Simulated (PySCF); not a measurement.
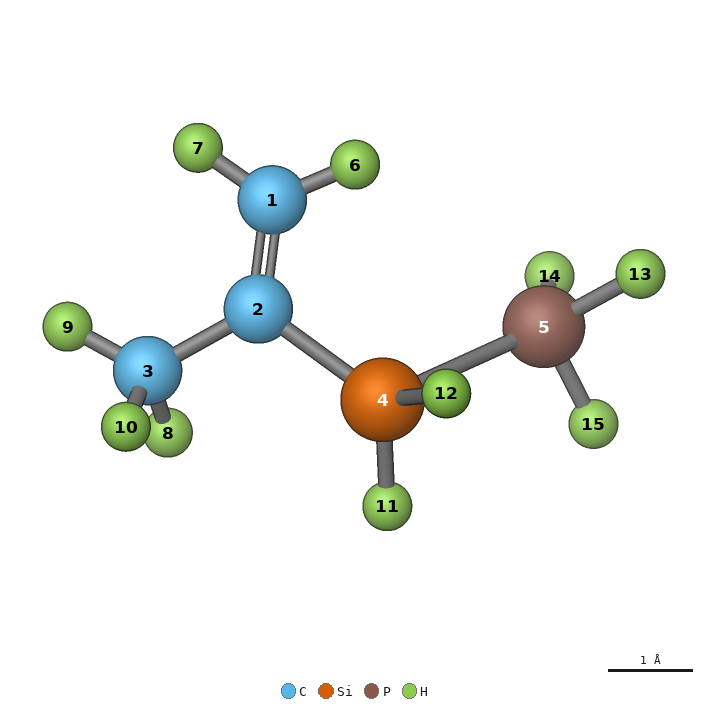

The atoms are numbered. State: charge +1, singlet. Geometry: a frame of a GFN2-xTB molecular-dynamics simulation, not a minimum.

Estimate the angles C1–C2–C3, C1–C2–Si4, C2–C1–H6, C2–C3–H9, C2–C3–H10, C2–Si4–H11, C2–Si4–H12, C3–C2–Si4, Si4–P5–H13, Si4–P5–H14, P5–Si4–H11, P5–Si4–H12.

```csv
angle,degrees
C1–C2–C3,126.3
C1–C2–Si4,118.3
C2–C1–H6,120.4
C2–C3–H9,122.9
C2–C3–H10,114.9
C2–Si4–H11,120.2
C2–Si4–H12,118.7
C3–C2–Si4,115.4
Si4–P5–H13,123.0
Si4–P5–H14,131.5
P5–Si4–H11,93.9
P5–Si4–H12,93.7
```

Timing: the PBE0/pcSseg-1 NMR shielding run behind this (15 atoms in its input) took 41 s (wall time) on one thread (processor not recorded).
